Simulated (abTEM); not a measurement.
# BiPt along [100]: contrast against defocus

BiPt, hexagonal, space group P6₃/mmc (No. 194); a = 3.858 Å and c = 7.420 Å. Simulated picture (abTEM, multislice) for a parallel beam of 200 keV electrons through 12 Å of crystal, with a spherical aberration of −15 µm and a 35 mrad aperture. Underfocus counts as positive. On the right, the intensity at the marked columns in five pictures at separate settings of the focus.

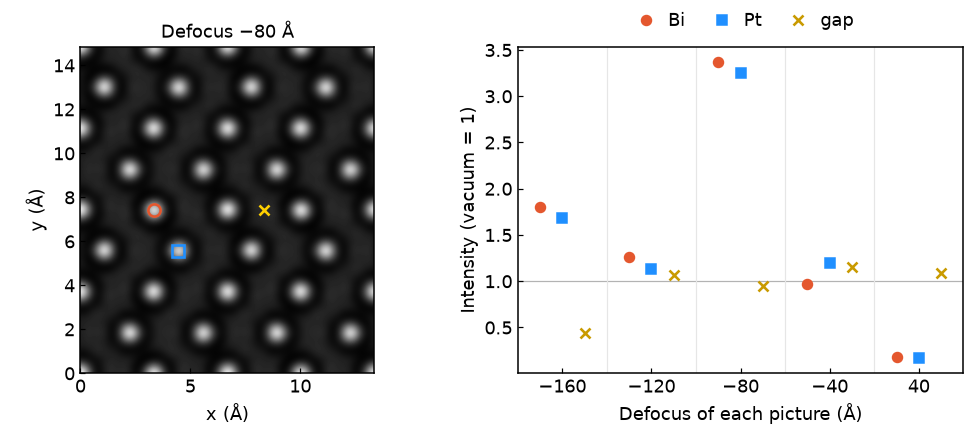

The Bi column is dark at a defocus of 40 Å (0.18 of the vacuum level) and bright at −80 Å (3.37). Whether atoms look dark or bright is a matter of focus, which is why such pictures are read beside a simulation. In the picture shown, the darkest of these places is the gap between the columns (0.95) and the brightest the Bi column (3.37). The run says nothing on whether this crystal structure is the stable one.

Measured cost: 7.9 s on 1 thread of Arm Neoverse N1, shared host (abTEM, HRTEM image, BiPt).
